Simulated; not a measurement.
# HfC2: from a guess to a relaxed structure

The task: take a trial cell of HfC2 to zero force and stress.

Program: an electronic-structure code. Level of theory: DFT PBE, scalar-relativistic, plane waves, PAW. These are calculated values, not measurements.

### 1 Starting point

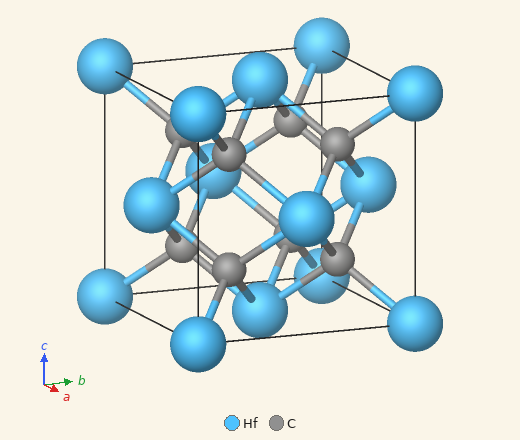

Start, viewed slightly off an axis; hafnium blue, carbon grey. Atoms on the faces are drawn again on the opposite ones. The cell drawn here is the conventional one.

As a file:

```xyz
3
Lattice="0.0000 2.8375 2.8375 2.8375 0.0000 2.8375 2.8375 2.8375 0.0000" Properties=species:S:1:pos:R:3 pbc="T T T"
Hf    0.0000    0.0000    0.0000
C     1.4187    1.4187    1.4187
C     4.2562    4.2562    4.2562
```

Recipe of the guess: random cell by space group and Wyckoff sites (Fm-3m, No. 225). Its size is a rough estimate.

### 2 The guess as it stands, on a coarse mesh

The input, input.yaml:

```yaml
crystal:
  lattice:
    - [0.0, 2.83745922, 2.83745922]
    - [2.83745922, 0.0, 2.83745922]
    - [2.83745922, 2.83745922, 0.0]
  atoms:
    - { symbol: Hf, position: [0.0, 0.0, 0.0] }
    - { symbol: C, position: [0.25, 0.25, 0.25] }
    - { symbol: C, position: [0.75, 0.75, 0.75] }
basis:
  ecutwfc: 420
kpoints:
  mp_grid: { grid: [6, 6, 6] }
hamiltonian:
  xc: pbe
scf:
  occupations: { method: gaussian, width: 0.1 }
  lower_state_search: "off"
output:
  forces: true
  stress: true
  eigenvalues: true
```

Run with:

```sh
$ dft run input.yaml --threads 1 --pin off --max-ram 2560MiB --backend cpu --events-out ev --progress --plain --runs-dir out
```

The log of the run (excerpt; [...] marks lines left out):

```text
[...]
SCF converged after 6 iterations
Free energy (F): -16218.751247 eV
[...]
E sigma→0 (E₀):  -16218.743415 eV
Entropy (-TS):   -0.015663 eV (-5.221 meV/atom)
Fermi energy:    11.489231 eV
[...]
--- Forces (eV/Å), atoms counted from 1 ---
  atom   1  Hf     0.00000000    -0.00000000    -0.00000000
  atom   2  C      0.00000000    -0.00000000    -0.00000000
  atom   3  C     -0.00000000    -0.00000000     0.00000000
[...]
--- Stress (GPa, compression-positive) ---
      -23.096782      -0.000000      -0.000000
        0.000000     -23.096782      -0.000000
       -0.000000       0.000000     -23.096782
  P = ⅓ Tr σ = -23.0968 GPa (-230.968 kbar)
--- Band table (eV; the first three rows and the last of 16) ---
  k-point 0: bands = ["-50.7018", "-19.2600", "-19.2600", "-19.2600", "-0.7157", "-0.6832", "-0.6832", "-0.6832", "-0.6579", "-0.6579", "-0.6579", "-0.3545", "4.8667", "7.9380", "7.9380", "7.9380", "13.1189", "13.1189", "13.1190", "13.8186", "13.8186"]
[...]
```

It took 3 s on 1 thread of Intel Xeon at 2.50GHz (Skylake/Cascade Lake), shared host; peak memory 0.32 GiB.

Read-out: pressure -23.1 GPa, largest force 0.00 eV/Å, gap on this mesh none (metal). A cheap, loose relaxation comes first.

### 3 A loose first relaxation

input.yaml: that of step 2 with these lines changed.

```diff
@@ -22 +22,6 @@
   eigenvalues: true
+relax:
+  adjacent_minimum: "off"
+  f_tol: 0.04
+  max_steps: 70
+  cell: { stress_tol: 0.4 }
```

Run with:

```sh
$ dft run input.yaml --threads 1 --pin off --max-ram 2560MiB --backend cpu --events-out ev --progress --plain --runs-dir out
```

The log of the run:

```text
Warning: RAYON_NUM_THREADS=1 ignored (pool sized by the plan → 1); use --threads N
Engine: dft, x86_64-unknown-linux-gnu
Pseudopotentials: kind: paw
Pseudopotential: Hf, paw, valence charge 26, recommended cutoff 420 eV (normal), Hf.paw
Pseudopotential: C, paw, valence charge 4, recommended cutoff 420 eV (normal), C.paw
Functional definition: PBE
  parameter kappa = 0.804
  parameter beta = 0.06672455060314922
  exchange = pbe_x(kappa = kappa, mu = beta*pi^2/3)
  correlation = pbe_c(beta = beta)
Crystal: 3 atoms, lattice volume = 45.690 Å³
Basis set: ecut = 420 eV, 893 PW (Γ), exchange–correlation on 54×54×54 points (8 copies of the dense FFT grid, shifted against one another)
Bands: 21, of which v1, the nominal top of the filled ones, is band 17 counted from 1 (16 counted from 0)
Symmetry: 48 space group operations
Space group: Fm-3m (ITA 225), of the structure as read, at distance tolerance 3.6e-5 Å
k-points: 16 of 216
Non-local potential: Hf, projectors of the file, l = 0: 3, l = 1: 2, l = 2: 2, l = 3: 3
Non-local potential: C, projectors of the file, l = 0: 2, l = 1: 2, l = 2: 1
PAW form: soft (Blöchl's): semilocal exchange-correlation on the pseudo side does not see the compensation charge
PAW one-centre angular grid: Hf, 590 points (default); XC on 64 Gauss nodes
PAW one-centre angular grid: C, 110 points (default); XC on 64 Gauss nodes
Initial density: superposition of atomic densities (neutral atoms: chi_scale 0, normalization atom), corrected by the library's trained network
Initial wavefunctions: pseudopotential atomic-orbital guess
Functional: x = pbe(κ = 0.804, μ = 0.2195149727645171), c = pbe(β = 0.06672455060314922)
SCF iter   1: F=—  HF=-16218.758241 eV  |F-HF|=—  |Δ(HF+E_count)|=         —  Δρ=6.70e-3  dr2=2.86e-2  ethr=1.77e-3  ⟨swp⟩=3.2  Hψ=1214  notcnv=0
preconditioner: auto → LDOS  [metal: Δε(μ)=0.095 eV  Ē_g=14.832 eV  σ=0.100 eV  W_gap=0.50  n_scr=14 (ndim 8)  ℏωp=31.1 eV  f_vac=0.040  D(μ)=3.05/eV (n_scr^D=26)  β→1.0]
SCF iter   2: F=—  HF=-16218.751030 eV  |F-HF|=—  |Δ(HF+E_count)|=   7.21e-3  Δρ=1.47e-3  dr2=9.19e-4  ethr=8.40e-5  ⟨swp⟩=1.9  Hψ=519  notcnv=0
SCF iter   3: F=—  HF=-16218.751259 eV  |F-HF|=—  |Δ(HF+E_count)|=   2.29e-4  Δρ=3.48e-4  dr2=7.54e-5  ethr=2.70e-6  ⟨swp⟩=2.1  Hψ=447  notcnv=0
SCF iter   4: F=—  HF=-16218.751265 eV  |F-HF|=—  |Δ(HF+E_count)|=   6.26e-6  Δρ=1.88e-4  dr2=1.74e-5  ethr=2.22e-7  ⟨swp⟩=2.0  Hψ=605  notcnv=0
SCF iter   5: F=—  HF=-16218.751247 eV  |F-HF|=—  |Δ(HF+E_count)|=   1.81e-5  Δρ=3.42e-5  dr2=4.63e-7  ethr=5.12e-8  ⟨swp⟩=2.0  Hψ=603  notcnv=0
SCF iter   6: F=-16218.751247 eV  HF=-16218.751247 eV  |F-HF|=7.97e-9  |Δ(HF+E_count)|=   1.05e-7  Δρ=6.08e-6  dr2=1.36e-8  ethr=2.94e-10  ⟨swp⟩=5.6  Hψ=1459  notcnv=0
SCF 1 converged in 6 iterations: F = -16218.751247 eV  dr2 = 1.36e-8
relax step   1: F+E_penalty+E_count = -16218.75124675 eV  Δ(F+E_penalty+E_count) = +0.000e0 eV  max|allowed force component| = 1.696e-17 eV/Å  Δτ_max = 0.0000 Å  P = -23.097 GPa  Ω = 45.690 Å³  (6 SCF iters, dr2 threshold 1.00e-7 eV, accepted)
Crystal: 3 atoms, lattice volume = 39.328 Å³
Basis set: ecut = 420 eV, 749 PW (Γ), exchange–correlation on 54×54×54 points (8 copies of the dense FFT grid, shifted against one another)
Initial density: handed on by an earlier stage of this run
Initial wavefunctions: those handed on with the density
iter 1 solved again at ethr=1.46e-4 eV; its pass at ethr=3.10e-3 eV (dr2=4.97e-2 eV) is discarded
SCF iter   1: F=—  HF=-16219.420596 eV  |F-HF|=—  |Δ(HF+E_count)|=         —  Δρ=1.08e-2  dr2=5.00e-2  ethr=1.46e-4  ⟨swp⟩=1.0  Hψ=1945  notcnv=0
preconditioner: auto → LDOS  [insulator: Δε(μ)=0.118 eV  Ē_g=14.975 eV  σ=0.100 eV  W_gap=0.55  n_scr=14 (ndim 8)  ℏωp=33.5 eV  f_vac=0.015  D(μ)=2.30/eV (n_scr^D=14)  ε∞_Penn≈6.0  β→1.0]
SCF iter   2: F=—  HF=-16219.405953 eV  |F-HF|=—  |Δ(HF+E_count)|=   1.46e-2  Δρ=2.36e-3  dr2=1.50e-3  ethr=1.46e-4  ⟨swp⟩=2.0  Hψ=502  notcnv=0
SCF iter   3: F=—  HF=-16219.406807 eV  |F-HF|=—  |Δ(HF+E_count)|=   8.54e-4  Δρ=9.62e-4  dr2=3.14e-4  ethr=4.40e-6  ⟨swp⟩=2.0  Hψ=604  notcnv=0
SCF iter   4: F=—  HF=-16219.406519 eV  |F-HF|=—  |Δ(HF+E_count)|=   2.88e-4  Δρ=4.38e-4  dr2=3.64e-5  ethr=9.23e-7  ⟨swp⟩=2.1  Hψ=627  notcnv=0
SCF iter   5: F=—  HF=-16219.406470 eV  |F-HF|=—  |Δ(HF+E_count)|=   4.97e-5  Δρ=1.29e-4  dr2=3.67e-6  ethr=1.07e-7  ⟨swp⟩=2.0  Hψ=599  notcnv=0
SCF iter   6: F=-16219.406469 eV  HF=-16219.406469 eV  |F-HF|=7.70e-8  |Δ(HF+E_count)|=   1.18e-6  Δρ=2.10e-5  dr2=1.27e-7  ethr=8.82e-10  ⟨swp⟩=3.4  Hψ=1512  notcnv=0
SCF 2 converged in 6 iterations: F = -16219.406469 eV  dr2 = 1.27e-7
relax step   2: F+E_penalty+E_count = -16219.40646852 eV  Δ(F+E_penalty+E_count) = -6.552e-1 eV  max|allowed force component| = 2.097e-16 eV/Å  Δτ_max = 0.0000 Å  P = -7.220 GPa  Ω = 39.328 Å³  energy of the carried Pulay correction = +9.365e-3 eV  (6 SCF iters, dr2 threshold 3.00e-7 eV, accepted)
Crystal: 3 atoms, lattice volume = 36.991 Å³
Basis set: ecut = 420 eV, 725 PW (Γ), exchange–correlation on 54×54×54 points (8 copies of the dense FFT grid, shifted against one another)
iter 1 solved again at ethr=3.25e-5 eV; its pass at ethr=3.10e-3 eV (dr2=1.11e-2 eV) is discarded
SCF iter   1: F=—  HF=-16219.448847 eV  |F-HF|=—  |Δ(HF+E_count)|=         —  Δρ=5.24e-3  dr2=1.11e-2  ethr=3.25e-5  ⟨swp⟩=1.0  Hψ=1903  notcnv=0
preconditioner: auto → LDOS  [metal: Δε(μ)=0.103 eV  Ē_g=15.059 eV  σ=0.100 eV  W_gap=0.50  n_scr=14 (ndim 8)  ℏωp=34.5 eV  f_vac=0.019  D(μ)=2.26/eV (n_scr^D=14)  β→1.0]
SCF iter   2: F=—  HF=-16219.445618 eV  |F-HF|=—  |Δ(HF+E_count)|=   3.23e-3  Δρ=1.20e-3  dr2=3.15e-4  ethr=3.25e-5  ⟨swp⟩=2.0  Hψ=475  notcnv=0
SCF iter   3: F=—  HF=-16219.445817 eV  |F-HF|=—  |Δ(HF+E_count)|=   1.99e-4  Δρ=4.53e-4  dr2=6.96e-5  ethr=9.26e-7  ⟨swp⟩=2.0  Hψ=608  notcnv=0
SCF iter   4: F=—  HF=-16219.445765 eV  |F-HF|=—  |Δ(HF+E_count)|=   5.19e-5  Δρ=2.25e-4  dr2=9.18e-6  ethr=2.05e-7  ⟨swp⟩=2.0  Hψ=612  notcnv=0
SCF iter   5: F=—  HF=-16219.445752 eV  |F-HF|=—  |Δ(HF+E_count)|=   1.24e-5  Δρ=7.99e-5  dr2=1.35e-6  ethr=2.70e-8  ⟨swp⟩=2.0  Hψ=580  notcnv=0
SCF iter   6: F=-16219.445752 eV  HF=-16219.445752 eV  |F-HF|=6.01e-8  |Δ(HF+E_count)|=   9.02e-7  Δρ=1.56e-5  dr2=6.10e-8  ethr=8.82e-10  ⟨swp⟩=5.6  Hψ=1552  notcnv=0
SCF 3 converged in 6 iterations: F = -16219.445752 eV  dr2 = 6.10e-8
relax step   3: F+E_penalty+E_count = -16219.44575151 eV  Δ(F+E_penalty+E_count) = -3.928e-2 eV  max|allowed force component| = 2.714e-16 eV/Å  Δτ_max = 0.0000 Å  P = +2.866 GPa  Ω = 36.991 Å³  energy of the carried Pulay correction = +1.317e-2 eV  (6 SCF iters, dr2 threshold 3.00e-7 eV, accepted)
Crystal: 3 atoms, lattice volume = 37.626 Å³
iter 1 solved again at ethr=3.21e-6 eV; its pass at ethr=3.10e-3 eV (dr2=1.09e-3 eV) is discarded
SCF iter   1: F=—  HF=-16219.450186 eV  |F-HF|=—  |Δ(HF+E_count)|=         —  Δρ=1.51e-3  dr2=9.48e-4  ethr=3.21e-6  ⟨swp⟩=2.0  Hψ=1905  notcnv=0
preconditioner: auto → LDOS  [insulator: Δε(μ)=0.110 eV  Ē_g=15.070 eV  σ=0.100 eV  W_gap=0.52  n_scr=14 (ndim 8)  ℏωp=34.2 eV  f_vac=0.027  D(μ)=2.16/eV (n_scr^D=14)  ε∞_Penn≈6.2  β→1.0]
SCF iter   2: F=—  HF=-16219.449934 eV  |F-HF|=—  |Δ(HF+E_count)|=   2.52e-4  Δρ=3.46e-4  dr2=2.49e-5  ethr=2.79e-6  ⟨swp⟩=2.0  Hψ=475  notcnv=0
SCF iter   3: F=—  HF=-16219.449936 eV  |F-HF|=—  |Δ(HF+E_count)|=   2.03e-6  Δρ=1.58e-4  dr2=8.16e-6  ethr=7.33e-8  ⟨swp⟩=2.0  Hψ=608  notcnv=0
SCF iter   4: F=—  HF=-16219.449928 eV  |F-HF|=—  |Δ(HF+E_count)|=   7.70e-6  Δρ=5.74e-5  dr2=7.50e-7  ethr=2.40e-8  ⟨swp⟩=2.0  Hψ=612  notcnv=0
SCF iter   5: F=-16219.449927 eV  HF=-16219.449927 eV  |F-HF|=1.44e-7  |Δ(HF+E_count)|=   1.42e-6  Δρ=1.51e-5  dr2=5.80e-8  ethr=8.82e-10  ⟨swp⟩=5.4  Hψ=1526  notcnv=0
SCF 4 converged in 5 iterations: F = -16219.449927 eV  dr2 = 5.80e-8
relax step   4: F+E_penalty+E_count = -16219.44992684 eV  Δ(F+E_penalty+E_count) = -4.175e-3 eV  max|allowed force component| = 2.837e-16 eV/Å  Δτ_max = 0.0000 Å  P = -0.186 GPa  Ω = 37.626 Å³  energy of the carried Pulay correction = +1.211e-2 eV  (5 SCF iters, dr2 threshold 3.00e-7 eV, accepted)
Initial wavefunctions: pseudopotential atomic-orbital guess (no wavefunctions were taken with the density)
iter 1 solved again at ethr=5.64e-8 eV; its pass at ethr=3.10e-3 eV (dr2=1.92e-5 eV) is discarded
SCF iter   1: F=—  HF=-16219.444417 eV  |F-HF|=—  |Δ(HF+E_count)|=         —  Δρ=4.10e-4  dr2=9.37e-6  ethr=5.64e-8  ⟨swp⟩=3.2  Hψ=2207  notcnv=0
preconditioner: auto → LDOS  [insulator: Δε(μ)=0.109 eV  Ē_g=15.063 eV  σ=0.100 eV  W_gap=0.52  n_scr=14 (ndim 8)  ℏωp=34.2 eV  f_vac=0.027  D(μ)=2.17/eV (n_scr^D=14)  ε∞_Penn≈6.2  β→1.0]
SCF iter   2: F=—  HF=-16219.444452 eV  |F-HF|=—  |Δ(HF+E_count)|=   3.51e-5  Δρ=1.84e-4  dr2=9.01e-6  ethr=2.76e-8  ⟨swp⟩=2.3  Hψ=632  notcnv=0
SCF iter   3: F=—  HF=-16219.444431 eV  |F-HF|=—  |Δ(HF+E_count)|=   2.09e-5  Δρ=6.37e-5  dr2=1.04e-6  ethr=2.65e-8  ⟨swp⟩=2.1  Hψ=615  notcnv=0
SCF iter   4: F=—  HF=-16219.444432 eV  |F-HF|=—  |Δ(HF+E_count)|=   9.41e-7  Δρ=5.91e-6  dr2=6.66e-9  ethr=3.06e-9  ⟨swp⟩=2.1  Hψ=605  notcnv=0
SCF iter   5: F=-16219.444432 eV  HF=-16219.444432 eV  |F-HF|=9.46e-11  |Δ(HF+E_count)|=   6.07e-9  Δρ=6.60e-7  dr2=1.08e-10  ethr=5.65e-12  ⟨swp⟩=4.9  Hψ=1337  notcnv=0
SCF 5 converged in 5 iterations: F = -16219.444432 eV  dr2 = 1.08e-10
relax step   5: F+E_penalty+E_count = -16219.44443238 eV  Δ(F+E_penalty+E_count) = +5.494e-3 eV  max|allowed force component| = 3.022e-16 eV/Å  Δτ_max = 0.0000 Å  P = -0.394 GPa  Ω = 37.626 Å³  stress off target by 3.94e-1 GPa  SCF on the basis re-selected at this cell (its energy is not comparable with the rows above)  (5 SCF iters)
basis re-selected at this cell: Δ(F+E_penalty+E_count) = +5.494e-3 eV, ΔP = -0.208 GPa vs the last step (what re-selecting the basis moved, of the pressure what is left beyond the Pulay correction that the steps carried, after the strain that the cell walked since its last selection, with what the two solves' SCF thresholds leave and, on support functions, any second-order correction that the steps lacked; it is no measure of the basis error at this ecutwfc). This SCF's stress stands 3.94e-1 GPa from its target on what of the cell is left free (relax.cell.stress_tol is 4.00e-1 GPa) and its largest allowed force component is 3.02e-16 eV/Å (relax.f_tol is 4.00e-2 eV/Å): within both
SCF converged after 5 iterations
Free energy (F): -16219.444432 eV
Harris-Foulkes:  -16219.444432 eV  (|F-HF|=9.46e-11)
Internal energy: -16219.433568 eV  (E = F + TS)
E sigma→0 (E₀):  -16219.439000 eV
Entropy (-TS):   -0.010864 eV (-3.621 meV/atom)
Fermi energy:    14.718594 eV
--- Per-component energies (eV) ---
  E_band       = -24.383073
  E_kinetic    = 588.304694
  E_local      = -5964.911532  (includes V_loc(G=0)·N_el)
  E_nonlocal   = -1187.720272
  E_hartree    = 2755.186073
  E_xc         = -393.457286
  E_vxc        = -381.659667  (∫ρ·V_xc dr)
  E_paw        = -7124.386217  (= ΣΔE_a)
  E_vpaw       = 1411.231573  (= ΣTr[D̂ρ^β])
  E_aug_tail   = 0.000007  (compensation charges beyond the density's cutoff)
  E_ewald      = -4892.449034
  E_smearing   = -0.010864  (= −TS)
  E_closure    = -0.000000  (closes the sum)
  Σ components = -16219.444432   (vs F -16219.444432, Δ=0.00e0)
--- Forces (eV/Å), atoms counted from 1 ---
  atom   1  Hf     0.00000000     0.00000000     0.00000000
  atom   2  C      0.00000000     0.00000000     0.00000000
  atom   3  C     -0.00000000    -0.00000000    -0.00000000
  max |Σ_I F_I| component: 7.40e-17 eV/Å
--- Stress (GPa, compression-positive) ---
       -0.394214      -0.000000      -0.000000
       -0.000000      -0.394214      -0.000000
       -0.000000      -0.000000      -0.394214
  P = ⅓ Tr σ = -0.3942 GPa (-3.942 kbar)
--- Band table (eV; the first three rows and the last of 16) ---
  k-point 0: bands = ["-46.7520", "-15.4082", "-15.4082", "-15.4082", "1.7304", "3.1762", "3.2860", "3.2860", "3.2860", "3.3262", "3.3262", "3.3262", "8.5057", "10.2700", "10.2700", "10.2700", "16.6141", "16.6141", "16.6141", "17.2953", "17.2953"]
  k-point 1: bands = ["-46.7503", "-15.4656", "-15.4165", "-15.4165", "2.1647", "3.1899", "3.2894", "3.2894", "3.2956", "3.3198", "3.3198", "3.3264", "7.2458", "10.5468", "10.5468", "11.8861", "15.3323", "15.3323", "15.9531", "18.5839", "18.5839"]
  k-point 2: bands = ["-46.7470", "-15.5779", "-15.4331", "-15.4331", "3.0959", "3.2263", "3.2928", "3.2928", "3.3117", "3.3117", "3.3268", "3.4008", "6.0217", "11.0904", "11.0904", "13.6425", "14.4760", "14.5777", "14.5777", "18.7109", "18.7109"]
  k-point 15: bands = ["-46.7431", "-15.5956", "-15.5251", "-15.4904", "3.2507", "3.2846", "3.2957", "3.2996", "3.3044", "3.3047", "3.3054", "5.2144", "5.2818", "9.3148", "11.0081", "12.8823", "14.1379", "14.9040", "17.5385", "18.4071", "19.1968"]
--- Relaxed structure (4 steps of the walk, 4 accepted, 1 SCFs on fresh bases) ---
  F+E_penalty+E_count = -16219.44443238 eV   max|allowed force component| = 3.022e-16 eV/Å   (the final SCF, on the basis selected at the relaxed cell)
  cell:  # Å, volume = 37.6264 Å³
    - [2.7515008977636183e-33, 2.6596276303811366, 2.6596276303811366]
    - [2.6596276303811366, 2.496732296118839e-33, 2.6596276303811366]
    - [2.6596276303811366, 2.6596276303811366, 2.2929174148030157e-33]
  atoms:
    - { symbol: Hf, position: [-9.735843054619975e-34, 1.0412237863788683e-33, 6.471707825704782e-34] }
    - { symbol: C, position: [0.25, 0.25, 0.25] }
    - { symbol: C, position: [0.75, 0.75, 0.75] }
```

Wall time 14 s (1 thread of Intel Xeon at 2.50GHz (Skylake/Cascade Lake), shared host); peak memory 0.34 GiB.

The steps of the relaxation:

```csv
step,E - E(step 1) (eV/cell),largest force component (eV/Å),pressure (GPa),volume (Å³)
1,0.0000,0.0000,-23.10,45.69
2,-0.6552,0.0000,-7.22,39.33
3,-0.6945,0.0000,2.87,36.99
4,-0.6987,0.0000,-0.19,37.63
5,-0.6932,0.0000,-0.39,37.63
```

Step 1 is the start. Step 5 repeats the geometry before it on a plane-wave basis chosen anew for that cell, so its energy need not be comparable with the rows above.

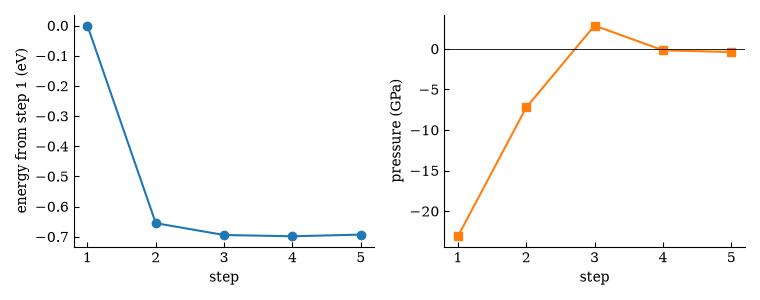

Energy and pressure along the relaxation.

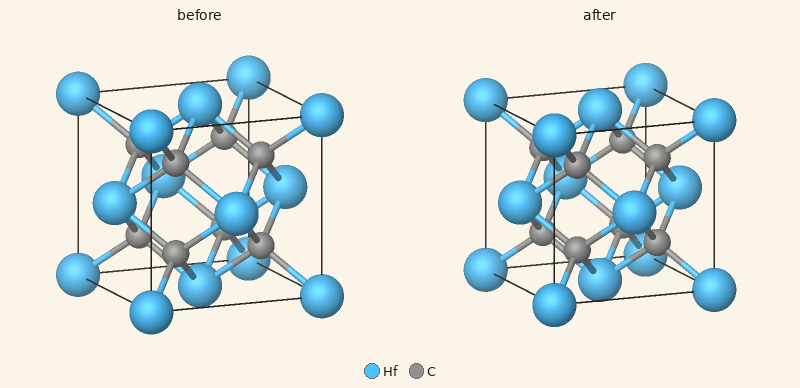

Before and after, at one scale.

Lengths and angles in the start's conventional setting:

|  | before | after | change |
| --- | --- | --- | --- |
| a (Å) | 5.675 | 5.319 | -6.3 % |
| b (Å) | 5.675 | 5.319 | -6.3 % |
| c (Å) | 5.675 | 5.319 | -6.3 % |
| volume (Å³/atom) | 15.23 | 12.54 | -17.6 % |
| shortest distance (Å) | 2.457 | 2.303 | -6.3 % |
| space group (0.01 Å) | Fm-3m | Fm-3m | same |

Forces and stress were held to the start's 48 operations: a distortion of lower symmetry was not tested.

(Part 1 of 2 ends here.)
